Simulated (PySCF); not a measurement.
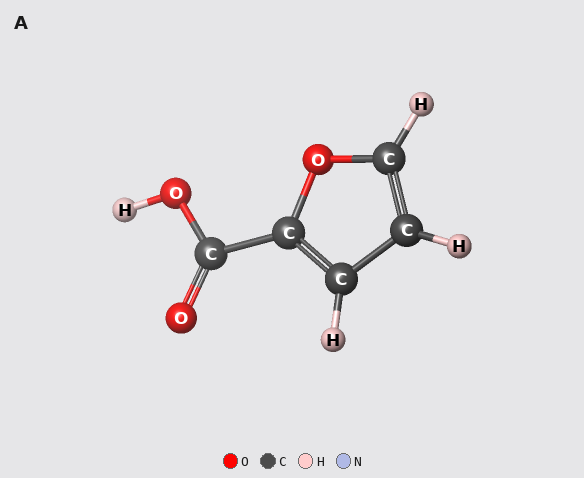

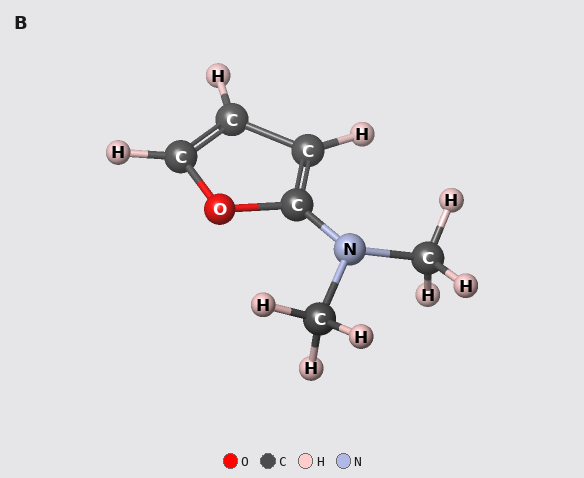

Two related species, optimised with GFN2-xTB; properties computed with PySCF 2.14.0. Both: charge 0, singlet.

### What are A and B?

A is C5H4O3 (O=C(O)c1ccco1), B is C6H9NO (CN(C)c1ccco1).

Compare them. With CAM-B3LYP/def2-SVPD: dipole moment (D), HOMO–LUMO gap (eV), HOMO energy (Kohn–Sham orbital) (eV), lowest vertical singlet excitation (eV), mean static polarisability (bohr³).

```json
{"quantity": "dipole moment (D)", "A": "2.26", "B": "1.44"}
{"quantity": "HOMO–LUMO gap (eV)", "A": "8.10", "B": "7.76"}
{"quantity": "HOMO energy (Kohn–Sham orbital) (eV)", "A": "−8.50", "B": "−6.50"}
{"quantity": "lowest vertical singlet excitation (eV)", "A": "5.33", "B": "5.06"}
{"quantity": "mean static polarisability (bohr³)", "A": "68.5", "B": "82.5"}
```

Each is one conformer, and no frequency run is at hand to confirm it as a minimum.

Run times: of two timed runs behind this (TDDFT CAM-B3LYP/def2-SVPD; inputs of 12 to 17 atoms), the shorter took 24 s of wall time and the longer 46 s, on one thread (processor not recorded).
